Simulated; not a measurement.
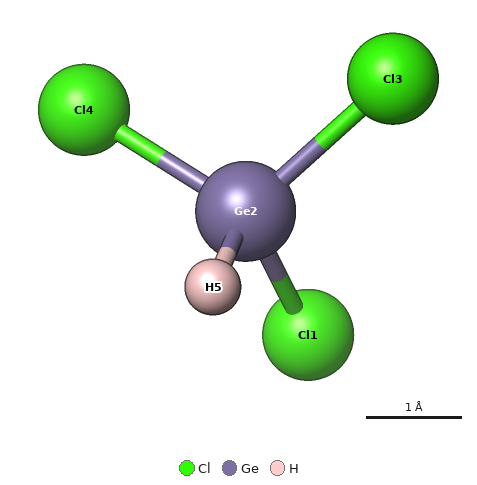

Figure 1. The input geometry (ball-and-stick view, seen at a tilt; atoms are numbered from 1 in the order of the input). Sticks mark near contacts. Bond lengths as drawn: Cl–Ge 2.13 Å and Ge–H 1.52 Å.

**Run report: GeHCl3, geometry relaxation**

System: GeHCl3, SMILES [Cl][GeH]([Cl])[Cl].
Method: HF/STO-3G, RHF.

The geometry comes from this level: PBE0-D4/def2-TZVP. Figures and captions count atoms from 1; the log counts them from 0 in places.

Log:
```
The last accepted step is kept in runs//last_step.txt (removed where the run ends without a failure and the disk answers)
Functional definition: HF
  name "HF"
  exchange = exact_x
  correlation = 0
541 factors; integrals over basis functions are off by at most 6.6e-6 eV
mean field evaluation 1: about -92958.3575 eV, gradient 2.0e1 eV
mean field evaluation 2: about -92958.3786 eV, gradient 2.0e1 eV
mean field evaluation 4: about -92960.8244 eV, gradient 9.6e-1 eV
mean field evaluation 8: about -92960.8324 eV, gradient 1.1e-5 eV
mean field -92960.83235355 eV, -3416.2475778776 hartree, gradient 1.2e-5 eV, S^2 0.000000; 0 other end points of the search recorded, 0 dependent functions left out
the calculation of the forces begins
reference -92960.83235355 eV, -3416.2475778776 hartree; 42, 42 occupied and 4, 4 virtual orbitals, 541 factors
relax step   1: F+E_penalty+E_count = -92960.83235355 eV  Δ(F+E_penalty+E_count) = +0.000e0 eV  max|allowed force component| = 1.274e0 eV/Å  Δτ_max = 0.0000 Å  (24 SCF iters, accepted)
these checks for a lower state are left out or cut short: starts, cluster_reference, orbital_swaps, neighbouring_geometries, increment
541 factors; integrals over basis functions are off by at most 8.0e-6 eV
mean field -92960.89991822 eV, -3416.2500608336 hartree, gradient 2.1e-5 eV, S^2 0.000000; 0 other end points of the search recorded, 0 dependent functions left out
the calculation of the forces begins
reference -92960.89991822 eV, -3416.2500608336 hartree; 42, 42 occupied and 4, 4 virtual orbitals, 541 factors
relax step   2: F+E_penalty+E_count = -92960.89991822 eV  Δ(F+E_penalty+E_count) = -6.756e-2 eV  max|allowed force component| = 1.130e-1 eV/Å  Δτ_max = 0.0651 Å  (23 SCF iters, accepted)
these checks for a lower state are left out or cut short: starts, cluster_reference, orbital_swaps, neighbouring_geometries, increment
541 factors; integrals over basis functions are off by at most 8.3e-6 eV
mean field evaluation 16: about -92960.8669 eV, gradient 4.6e-1 eV
mean field -92960.90056155 eV, -3416.2500844756 hartree, gradient 2.0e-5 eV, S^2 0.000000; 0 other end points of the search recorded, 0 dependent functions left out
the calculation of the forces begins
reference -92960.90056155 eV, -3416.2500844756 hartree; 42, 42 occupied and 4, 4 virtual orbitals, 541 factors
relax step   3: F+E_penalty+E_count = -92960.90056155 eV  Δ(F+E_penalty+E_count) = -6.433e-4 eV  max|allowed force component| = 1.391e-2 eV/Å  Δτ_max = 0.0091 Å  (19 SCF iters, accepted)
these checks for a lower state are left out or cut short: starts, cluster_reference, orbital_swaps, neighbouring_geometries, increment
541 factors; integrals over basis functions are off by at most 8.2e-6 eV
mean field -92960.90061920 eV, -3416.2500865941 hartree, gradient 2.0e-5 eV, S^2 0.000000; 0 other end points of the search recorded, 0 dependent functions left out
the calculation of the forces begins
reference -92960.90061920 eV, -3416.2500865941 hartree; 42, 42 occupied and 4, 4 virtual orbitals, 541 factors
relax step   4: F+E_penalty+E_count = -92960.90061920 eV  Δ(F+E_penalty+E_count) = -5.765e-5 eV  max|allowed force component| = 1.451e-3 eV/Å  Δτ_max = 0.0020 Å  (19 SCF iters, accepted)
541 factors; integrals over basis functions are off by at most 8.2e-6 eV
mean field evaluation 32: about -92958.3777 eV, gradient 2.1e1 eV
```

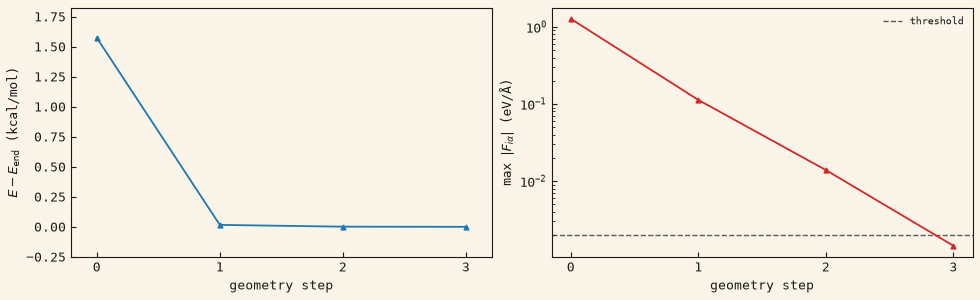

Figure 2. Progress of the relaxation, step by step (the first geometry is step 0 here and step 1 in the log).

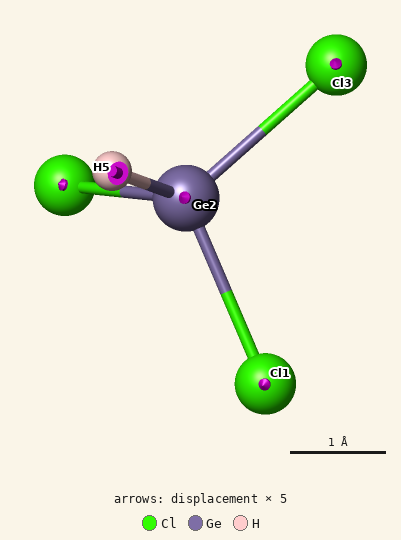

Figure 3. The starting structure with the displacements as pink arrows, magnified 5 times (ball-and-stick view, seen at a tilt). The two geometries are laid on each other by the best rigid fit. After 3 geometry steps the energy has fallen by 1.57 kcal/mol. Largest force component: 1.3 eV/Å at the start, 0.0015 eV/Å at the end. H5 moves most after the best rigid fit: 0.063 Å. By element the largest moves are H 0.063 Å, Ge 0.018 Å, Cl 0.017 Å. Distances before and after: Ge2–H5 1.525 → 1.444 Å, Cl1–Ge2 2.126 → 2.135 Å. (Atoms are counted from 1 in the order of the input.)

```
mean field -92960.90061920 eV, -3416.2500865941 hartree, gradient 2.0e-5 eV, S^2 0.000000; 1 other end points of the search recorded, 0 dependent functions left out
the calculation of the forces begins
reference -92960.90061920 eV, -3416.2500865941 hartree; 42, 42 occupied and 4, 4 virtual orbitals, 541 factors
Total energy: -92960.90061920 eV, -3416.2500865941 hartree
Atom 0 at    -1.171131     0.000032     1.709167 Å, force     0.000910     0.000536    -0.000559 eV/Å
Atom 1 at     0.114348     0.104219     0.008111 Å, force    -0.001258    -0.001451    -0.000265 eV/Å
Atom 2 at     1.133503    -1.761585    -0.184241 Å, force     0.000041     0.001136     0.000137 eV/Å
Atom 3 at    -1.088109     0.400019    -1.730711 Å, force     0.000819     0.000345     0.000683 eV/Å
Atom 4 at     1.061490     1.183815     0.156474 Å, force    -0.000512    -0.000566     0.000004 eV/Å
Dipole moment:     0.352445     0.401738     0.055229 e Å
```

Trajectory as extended XYZ (Å, eV, eV/Å), 4 frames, from step=1 to step=4:
```
5
Properties=species:S:1:pos:R:3:forces:R:3 step=1 energy=-92960.83235
Cl   -1.1777   -0.0128    1.7007   -0.0968   0.0067   0.1483
Ge    0.1024    0.0906    0.0062    1.1176   1.2737   0.1749
Cl    1.1179   -1.7676   -0.1853    0.1010  -0.1439  -0.0145
Cl   -1.0951    0.3856   -1.7258   -0.0889   0.0410  -0.1465
H     1.1026    1.2307    0.1630   -1.0329  -1.1775  -0.1623
5
Properties=species:S:1:pos:R:3:forces:R:3 step=2 energy=-92960.89992
Cl   -1.1708    0.0034    1.7134    0.0011  -0.0192  -0.0283
Ge    0.1096    0.0988    0.0074    0.0992   0.1130   0.0153
Cl    1.1389   -1.7621   -0.1842   -0.0334   0.0068   0.0001
Cl   -1.0875    0.4043   -1.7340   -0.0007  -0.0252   0.0228
H     1.0599    1.1820    0.1562   -0.0662  -0.0753  -0.0100
5
Properties=species:S:1:pos:R:3:forces:R:3 step=3 energy=-92960.90056
Cl   -1.1712   -0.0012    1.7076   -0.0035   0.0064   0.0138
Ge    0.1156    0.1056    0.0083   -0.0104  -0.0118  -0.0014
Cl    1.1315   -1.7614   -0.1843    0.0139  -0.0066  -0.0006
Cl   -1.0883    0.3984   -1.7295   -0.0024   0.0094  -0.0118
H     1.0625    1.1850    0.1567    0.0023   0.0025   0.0000
5
Properties=species:S:1:pos:R:3:forces:R:3 step=4 energy=-92960.90062
Cl   -1.1711    0.0000    1.7092    0.0009   0.0005  -0.0006
Ge    0.1143    0.1042    0.0081   -0.0013  -0.0015  -0.0003
Cl    1.1335   -1.7616   -0.1842    0.0000   0.0011   0.0001
Cl   -1.0881    0.4000   -1.7307    0.0008   0.0003   0.0007
H     1.0615    1.1838    0.1565   -0.0005  -0.0006   0.0000
```

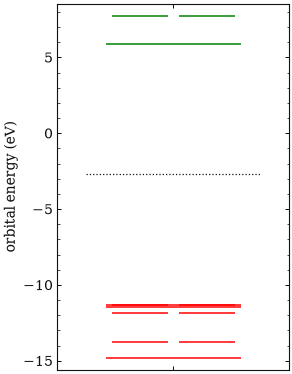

Figure 4. Orbital energies near the frontier; the dotted line parts filled from empty levels, and levels within 0.02 eV of each other stand side by side. Highest filled −11.31 eV, lowest empty 5.91 eV, 17.22 eV apart.

The run was set up as follows.

The input:
```yaml
crystal:
  periodic: [false, false, false]
  atoms:
    - symbol: Cl
      position_ang: [-1.177700, -0.012800, 1.700700]
    - symbol: Ge
      position_ang: [0.102400, 0.090600, 0.006200]
    - symbol: Cl
      position_ang: [1.117900, -1.767600, -0.185300]
    - symbol: Cl
      position_ang: [-1.095100, 0.385600, -1.725800]
    - symbol: H
      position_ang: [1.102600, 1.230700, 0.163000]
basis:
  gaussian: {orbitals: STO-3G}
hamiltonian: {xc: hf}
relax: {f_tol: 0.002}
output: {orbitals: {seedname: orbitals}}
```

Run as:
```bash
dft run job.yaml --threads 1 --pin off --max-ram 3480MiB --events-out events.jsonl --progress --plain --runs-dir runs
```

Results in brief:

```csv
quantity,value
outcome,converged
total energy,−3416.250087 hartree
basis functions,46
largest force,0.002 eV/Å
SCF solution under orbital rotations,stable
HOMO,−11.31 eV
LUMO,5.91 eV
dipole moment,2.58 D
hardware,"1 thread of Arm Neoverse V1, 112 GiB of memory available, shared host"
wall time,4.8 s
peak memory,0.11 GiB
```
